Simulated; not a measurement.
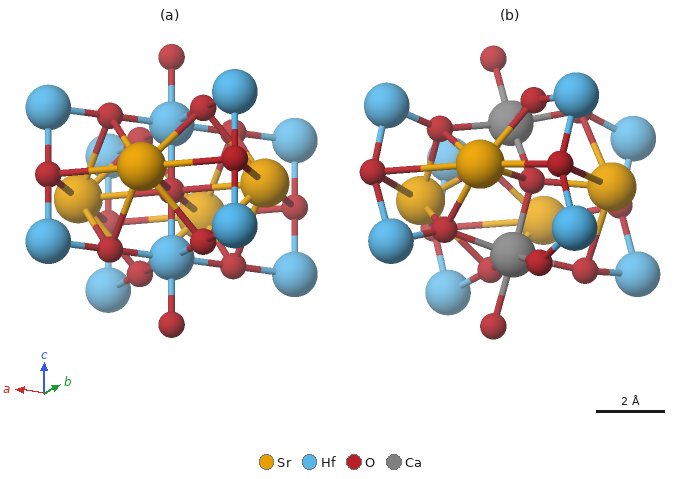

Left: perfect SrHfO$_{3}$. Right: the same region with a pair of point defects, after relaxing the atoms in a supercell of 40 sites. Style: ball-and-stick. Shown: the atoms within 5.0 Å of one point, from a free direction.

Method: DFT, PBEsol, PAW, plane waves. Set-up: plane-wave cutoff 420 eV; k-point mesh 1 × 1 × 1; mesh shifted by (0.25, 0.25, 0.25); collinear spin. Fermi-Dirac smearing of 0.01 eV. The axes drawn are those of the host's conventional cell.

What kind of defect was made?

Answer. Two hafnium atoms are replaced by calcium, the two sites 4.1 Å apart.

The charge state of the cell is 0.

How does the lattice respond?

Answer. One site: in the host the Hf atom has 6 O at 2.05 Å; the Ca atom ends with 6 O at 2.21 to 2.27 Å. The other site: in the host the Hf atom has 6 O at 2.05 Å; the Ca atom ends with 6 O at 2.21 to 2.26 Å. Of the host's atoms, an oxygen atom moves furthest from its site, by 0.90 Å. The Ca atom itself moves about 0.13 Å from where it was put, the exact value depending on how a shift of the host is counted. The Ca atom itself moves about 0.13 Å from where it was put, the exact value depending on how a shift of the host is counted. The cell's net moment is 2.00 μB.

Limits of the set-up: the periodic images lie only 8.2 Å apart, so the values are limited by the cell's size.

Cost: the PBEsol relaxation behind this (40 atoms in its input) took 36 s of wall time on one NVIDIA GB200 GPU, with 8 threads of Arm Neoverse V2. The command was `dft run in.yaml --threads 8 --pin off --max-ram 118750MiB --runs-dir r --events-out ev --progress --plain --backend cuda --devices 0, --max-vram 170GiB`. The machine was shared, and the program was a development build.
